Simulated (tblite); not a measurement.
**Geometry relaxation, with input and output: C₅H₁₁ClOSi₂**

- system: C₅H₁₁ClOSi₂
- method: GFN2-xTB geometry optimisation, gas phase (tblite 0.8.0)

It belongs to a series of runs on one base structure; here: H on C replaced by COCH3.

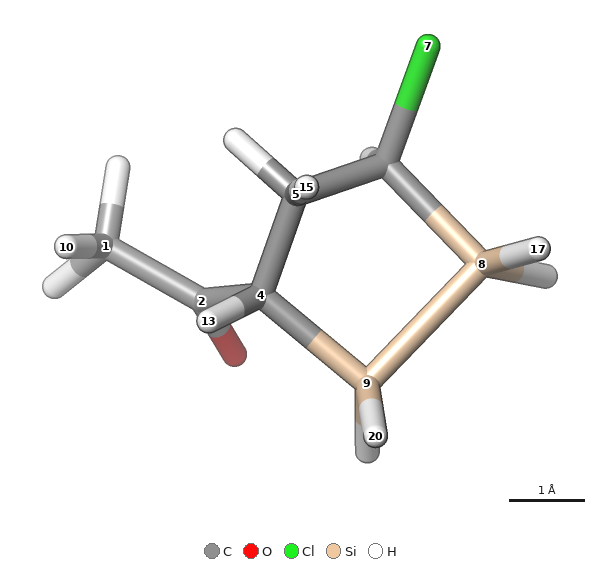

*The starting structure (stick view, seen at a tilt; atoms are numbered from 1 in the order of the input).*

Bond lengths as drawn: C–C 1.48 to 1.51 Å, C–Cl 1.78 Å, C–H 1.08 to 1.14 Å, C–O 1.22 Å, C–Si 1.86 to 1.90 Å, H–Si 1.46 to 1.47 Å and Si–Si 2.24 Å.

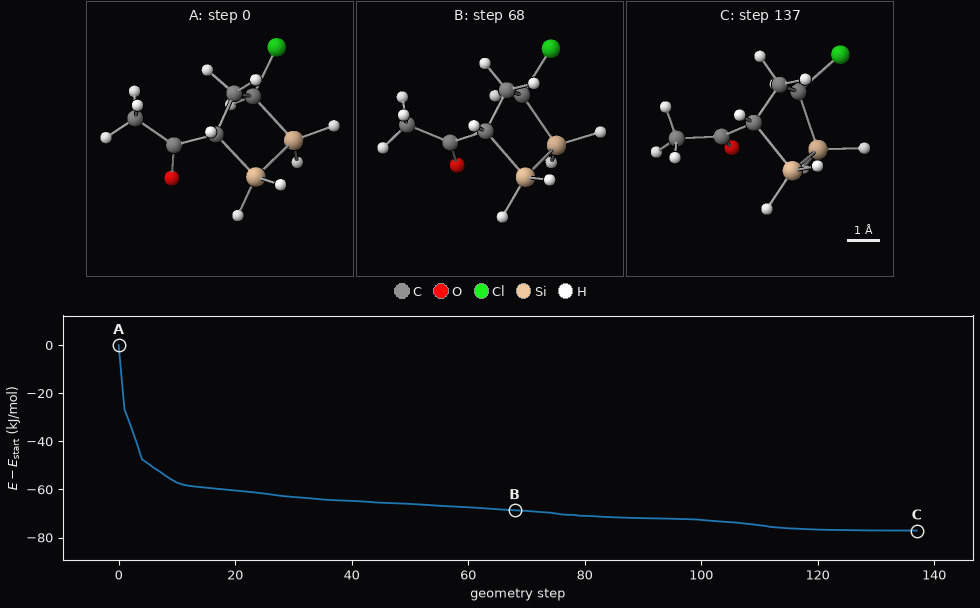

*Frames of the relaxation (ball-and-stick view, seen at a tilt) above the curves, on which the letters mark them (steps are counted from 0).*

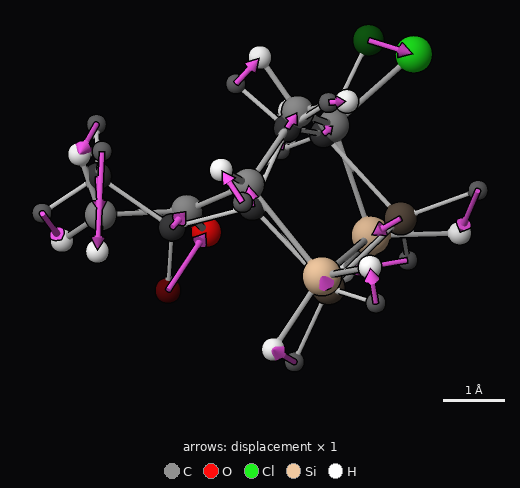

*Start (faint) and end (solid) with the displacements as pink arrows, at true length (ball-and-stick view, seen at a tilt). The two geometries are laid on each other by the best rigid fit.*

The largest move after the best rigid fit is that of H10, 1.67 Å. Largest moves by element: H 1.67 Å, O 1.39 Å, Cl 0.81 Å, C 0.64 Å, Si 0.61 Å. Among the contacts that change: C4–Si9 1.863 → 1.946 Å, Si8–Si9 2.242 → 2.318 Å, C4–H13 1.143 → 1.090 Å, C4–C5 1.487 → 1.536 Å. Among the angles that change: C2–C4–Si9 113.2° → 101.5°, Si8–Si9–H20 111.2° → 121.7°, Si9–C4–H13 105.2° → 115.6°. The energy falls by 77.1 kJ/mol in 137 geometry steps. The largest force component goes from 2.3 to 0.006 eV/Å. (Atoms are counted from 1 in the order of the input.)

The input that produced these results follows, with the program's output.

### The input
```
{"job": {"kind": "relax", "xc": "GFN2-xTB", "basis": "xTB"}, "charge": 0, "multiplicity": 1}
C      2.665500    -0.135500    -0.957000
C      1.462800     0.646200    -0.495700
O      1.263200     1.779400    -0.915000
C      0.489900     0.125700     0.490100
C     -0.218400    -1.125500     0.111100
C     -1.329800    -0.855300    -0.861600
Cl    -2.191300    -2.366800    -1.216100
Si    -2.467400     0.417000    -0.036100
Si    -0.757600     1.398200     1.032300
H      3.032400    -0.713300    -0.060400
H      3.512500     0.530400    -1.219000
H      2.400600    -0.867600    -1.734900
H      1.099500    -0.114100     1.426600
H      0.521700    -1.777100    -0.433300
H     -0.532800    -1.713400     0.987900
H     -1.003200    -0.423600    -1.799300
H     -3.418100    -0.212500     0.870400
H     -3.100200     1.296100    -1.019500
H     -0.468200     2.729700     0.517000
H     -0.966200     1.392800     2.490000
```

The first line tells a small driver script what to run in tblite; the rest is the geometry in Å.

Launch command:
```bash
OMP_NUM_THREADS=1 python <driver script> task.json out
```

### What the program printed
```
step      E/eV     max force
  0    -771.28947    3.002
  1    -771.56601    2.020
  2    -771.63205    1.449
  3    -771.70306    0.648
  4    -771.78127    0.500
  5    -771.79864    0.289
  6    -771.81739    0.277
  7    -771.83316    0.281
  8    -771.85141    0.337
  9    -771.86765    0.275
 10    -771.88164    0.216
 11    -771.89031    0.169
 12    -771.89527    0.150
 13    -771.89849    0.114
 14    -771.90112    0.120
 15    -771.90365    0.139
 16    -771.90614    0.125
 17    -771.90852    0.104
 18    -771.91078    0.109
 19    -771.91295    0.114
 20    -771.91525    0.137
 21    -771.91779    0.124
 22    -771.92046    0.146
 23    -771.92314    0.142
 24    -771.92586    0.134
 25    -771.92882    0.154
 26    -771.93229    0.152
 27    -771.93605    0.169
 28    -771.93931    0.157
 29    -771.94172    0.162
 30    -771.94370    0.120
 31    -771.94556    0.107
 32    -771.94756    0.124
 33    -771.94989    0.112
 34    -771.95242    0.126
 35    -771.95476    0.104
 36    -771.95644    0.090
 37    -771.95746    0.228
 38    -771.95851    0.089
 39    -771.95962    0.074
 40    -771.96082    0.118
 41    -771.96163    0.131
 42    -771.96309    0.114
 43    -771.96479    0.111
 44    -771.96687    0.118
 45    -771.96837    0.073
 46    -771.96924    0.087
 47    -771.97001    0.074
 48    -771.97105    0.087
 49    -771.97228    0.101
 50    -771.97358    0.098
 51    -771.97484    0.114
 52    -771.97621    0.111
 53    -771.97788    0.124
 54    -771.97982    0.117
 55    -771.98153    0.077
 56    -771.98282    0.067
 57    -771.98399    0.094
 58    -771.98533    0.114
 59    -771.98674    0.146
 60    -771.98817    0.130
 61    -771.98950    0.078
 62    -771.99111    0.094
 63    -771.99234    0.091
 64    -771.99446    0.122
 65    -771.99637    0.115
 66    -771.99822    0.107
 67    -771.99958    0.088
 68    -772.00079    0.085
 69    -772.00218    0.085
 70    -772.00384    0.144
 71    -772.00578    0.170
 72    -772.00794    0.112
 73    -772.00956    0.101
 74    -772.01109    0.124
 75    -772.01449    0.183
 76    -772.01862    0.226
 77    -772.02047    0.370
 78    -772.02060    0.194
 79    -772.02421    0.172
 80    -772.02487    0.233
 81    -772.02580    0.091
 82    -772.02708    0.077
 83    -772.02879    0.179
 84    -772.03025    0.183
 85    -772.03122    0.130
 86    -772.03221    0.079
 87    -772.03310    0.083
 88    -772.03383    0.077
 89    -772.03448    0.080
 90    -772.03506    0.071
 91    -772.03557    0.055
 92    -772.03592    0.053
 93    -772.03632    0.063
 94    -772.03686    0.060
 95    -772.03752    0.088
 96    -772.03814    0.082
 97    -772.03869    0.065
 98    -772.03931    0.067
 99    -772.04039    0.092
100    -772.04229    0.159
101    -772.04494    0.233
102    -772.04660    0.215
103    -772.04893    0.225
104    -772.05067    0.088
105    -772.05235    0.085
106    -772.05399    0.198
107    -772.05670    0.239
108    -772.05987    0.277
109    -772.06218    0.262
110    -772.06553    0.119
111    -772.06834    0.122
112    -772.07301    0.212
113    -772.07476    0.092
114    -772.07677    0.086
115    -772.07899    0.117
116    -772.07980    0.064
117    -772.08120    0.070
118    -772.08234    0.062
119    -772.08337    0.109
120    -772.08438    0.072
121    -772.08506    0.068
122    -772.08546    0.042
123    -772.08578    0.053
124    -772.08617    0.062
125    -772.08649    0.063
126    -772.08695    0.051
127    -772.08740    0.049
128    -772.08772    0.048
129    -772.08792    0.030
130    -772.08805    0.029
131    -772.08815    0.025
132    -772.08822    0.019
133    -772.08828    0.016
134    -772.08831    0.016
135    -772.08836    0.014
136    -772.08839    0.010
137    -772.08841    0.008
```

### Trajectory as extended XYZ (Å, eV, eV/Å), 5 of the 138 frames kept, from step=0 to step=137
```
20
Properties=species:S:1:pos:R:3:forces:R:3 step=0 energy=-771.28947
C     2.6655   -0.1355   -0.9570    0.6690  -0.7570   1.5350
C     1.4628    0.6462   -0.4957   -0.1680   1.7420  -1.1340
O     1.2632    1.7794   -0.9150    0.4380  -0.6660  -0.0520
C     0.4899    0.1257    0.4901    1.8040  -0.6100   2.3210
C    -0.2184   -1.1255    0.1111    1.2750  -1.9690  -1.1680
C    -1.3298   -0.8553   -0.8616   -0.9560   0.1290   0.2890
Cl   -2.1913   -2.3668   -1.2161   -0.0560  -0.3040  -0.2440
Si   -2.4674    0.4170   -0.0361   -1.1110   0.4410  -0.0720
Si   -0.7576    1.3982    1.0323   -0.5040   1.6590   0.4510
H     3.0324   -0.7133   -0.0604   -0.3260   0.2280  -0.8440
H     3.5125    0.5304   -1.2190   -0.8390  -0.3640  -0.3370
H     2.4006   -0.8676   -1.7349    0.2360   0.5460   0.1750
H     1.0995   -0.1141    1.4266   -0.2780   0.0460  -0.9540
H     0.5217   -1.7771   -0.4333   -0.3850   0.0950   0.5030
H    -0.5328   -1.7134    0.9879   -0.2480   0.3630  -0.2960
H    -1.0032   -0.4236   -1.7993    0.4220  -0.2450  -0.2470
H    -3.4181   -0.2125    0.8704   -0.1890  -0.1770  -0.1670
H    -3.1002    1.2961   -1.0195   -0.1760  -0.2560  -0.0670
H    -0.4682    2.7297    0.5170    0.0860   0.0580   0.3550
H    -0.9662    1.3928    2.4900    0.3060   0.0430  -0.0460
20
Properties=species:S:1:pos:R:3:forces:R:3 step=34 energy=-771.95242
C     2.6083   -0.1251   -0.8988   -0.0590   0.0110  -0.0150
C     1.3481    0.6417   -0.5700    0.0380   0.0760  -0.0680
O     0.9633    1.5782   -1.2338    0.0100  -0.0690   0.0500
C     0.5510    0.1363    0.5950    0.1030   0.0010  -0.0720
C    -0.1781   -1.1432    0.1426   -0.0330   0.0310   0.0480
C    -1.2705   -0.8118   -0.8646   -0.0050   0.0490   0.0160
Cl   -2.1471   -2.3069   -1.3174    0.0290  -0.0070   0.0010
Si   -2.4568    0.5010   -0.0941   -0.0410  -0.0160  -0.0250
Si   -0.7432    1.4779    1.1135    0.0520  -0.0660  -0.0270
H     2.9549   -0.7053   -0.0471    0.0450   0.0650  -0.0390
H     3.3909    0.5474   -1.2494   -0.0930  -0.0520   0.0190
H     2.3692   -0.8152   -1.7098    0.0620   0.0520  -0.0170
H     1.2455   -0.1368    1.3915   -0.0260  -0.0290   0.0850
H     0.5341   -1.8587   -0.2825   -0.0380   0.0070   0.0350
H    -0.6328   -1.6084    1.0196   -0.0270  -0.0710   0.0200
H    -0.8244   -0.4425   -1.7905   -0.0120  -0.0390  -0.0100
H    -3.4206   -0.2501    0.7209   -0.0270   0.0200  -0.0300
H    -3.1862    1.1659   -1.1715    0.0100   0.0180  -0.0060
H    -0.2451    2.8225    0.8488    0.0150  -0.0060   0.0090
H    -0.8655    1.3437    2.5752   -0.0040   0.0250   0.0270
20
Properties=species:S:1:pos:R:3:forces:R:3 step=68 energy=-772.00079
C     2.5770    0.0749   -0.9769    0.0210   0.0020   0.0160
C     1.2156    0.5757   -0.5763    0.0080  -0.0490  -0.0430
O     0.6198    1.4127   -1.2248    0.0340  -0.0570  -0.0140
C     0.5734    0.0013    0.6433    0.0290   0.0380  -0.0150
C    -0.2359   -1.2510    0.2577    0.0210   0.0380   0.0080
C    -1.2685   -0.9137   -0.8081   -0.0020  -0.0190   0.0160
Cl   -2.2908   -2.3500   -1.1102   -0.0500  -0.0690   0.0070
Si   -2.3255    0.6022   -0.2364    0.0310   0.0120   0.0150
Si   -0.6731    1.3830    1.1847    0.0110  -0.0070   0.0260
H     3.1028   -0.3761   -0.1416    0.0050  -0.0060   0.0350
H     3.1663    0.8902   -1.3895   -0.0010  -0.0090  -0.0570
H     2.4553   -0.6800   -1.7554   -0.0210   0.0490   0.0150
H     1.3288   -0.2951    1.3725   -0.0160   0.0200   0.0430
H     0.4303   -2.0471   -0.0938    0.0140   0.0410  -0.0030
H    -0.7447   -1.6250    1.1518    0.0030   0.0100  -0.0260
H    -0.7686   -0.7259   -1.7595   -0.0380   0.0470  -0.0020
H    -3.5236    0.0620    0.4160   -0.0240   0.0020  -0.0140
H    -2.7327    1.3574   -1.4180   -0.0010   0.0100  -0.0130
H    -0.0564    2.6952    1.0027    0.0020  -0.0130   0.0340
H    -0.8545    1.2201    2.6396   -0.0270  -0.0400  -0.0280
20
Properties=species:S:1:pos:R:3:forces:R:3 step=103 energy=-772.04893
C     2.5928    0.3332   -0.9715    0.0170  -0.0090   0.0330
C     1.1302    0.4786   -0.6626    0.0620  -0.1130   0.0840
O     0.3716    1.0254   -1.4405   -0.1240   0.1430  -0.1220
C     0.6035   -0.1003    0.5976   -0.0270   0.0080  -0.0160
C    -0.2707   -1.3252    0.2682   -0.0080  -0.0080   0.0090
C    -1.3633   -1.0113   -0.7489   -0.0310   0.0710   0.0410
Cl   -2.6304   -2.2746   -0.6389    0.0530  -0.0450  -0.0480
Si   -2.1364    0.7316   -0.4067   -0.0030   0.0350   0.0490
Si   -0.6206    1.2533    1.2644   -0.0090  -0.0670   0.0470
H     3.1959    0.3354   -0.0710    0.0320   0.0020   0.0880
H     2.9276    1.1147   -1.6470   -0.0210   0.0160  -0.0610
H     2.7200   -0.6291   -1.4685    0.0440  -0.0060   0.0030
H     1.3954   -0.4061    1.2852   -0.0140   0.0290  -0.1100
H     0.3601   -2.1422   -0.0969    0.0100  -0.0210  -0.0040
H    -0.7360   -1.6659    1.1963   -0.0230  -0.0110   0.0220
H    -0.9708   -1.0826   -1.7637   -0.0540  -0.0130   0.0290
H    -3.4995    0.4958    0.1107    0.0520   0.0050  -0.0250
H    -2.2634    1.5264   -1.6217    0.0290  -0.0330  -0.0080
H     0.0736    2.5415    1.3485    0.0230  -0.0510  -0.0170
H    -0.8848    0.8121    2.6445   -0.0070   0.0700   0.0060
20
Properties=species:S:1:pos:R:3:forces:R:3 step=137 energy=-772.08841
C     2.6076    0.4922   -0.8785   -0.0040  -0.0010  -0.0010
C     1.1147    0.3964   -0.7258   -0.0030  -0.0060   0.0010
O     0.3511    0.8759   -1.5472   -0.0020   0.0030  -0.0060
C     0.5989   -0.2324    0.5087    0.0000  -0.0010   0.0030
C    -0.3463   -1.4083    0.2203    0.0000   0.0000  -0.0030
C    -1.4644   -1.0371   -0.7480    0.0020   0.0010  -0.0020
Cl   -2.7733   -2.2543   -0.6046   -0.0010   0.0040   0.0010
Si   -2.1100    0.7502   -0.3901    0.0020  -0.0040   0.0040
Si   -0.5149    1.1895    1.2336    0.0030  -0.0020   0.0020
H     3.0301    0.9726    0.0019    0.0020   0.0020  -0.0010
H     2.8665    1.0592   -1.7688    0.0020   0.0060  -0.0050
H     3.0300   -0.5088   -0.9506   -0.0010  -0.0050   0.0030
H     1.4097   -0.5702    1.1536   -0.0020  -0.0030   0.0050
H     0.2248   -2.2566   -0.1723    0.0040   0.0020  -0.0010
H    -0.7883   -1.7287    1.1685   -0.0010   0.0010  -0.0050
H    -1.1195   -1.1225   -1.7775    0.0010  -0.0010   0.0000
H    -3.4625    0.6186    0.1798    0.0010   0.0000   0.0010
H    -2.2197    1.5327   -1.6142    0.0040  -0.0020   0.0020
H     0.2871    2.4172    1.2467   -0.0050   0.0000   0.0000
H    -0.7268    0.8251    2.6420   -0.0020   0.0060   0.0030
```

### Results in brief

```tsv
quantity	value
outcome	converged
total energy	−772.0884 eV
hardware	1 CPU thread, shared host
wall time	1.3 s
peak memory	0.18 GiB
```

Hardware: one thread of Arm Neoverse V2. The machine was shared with other jobs.
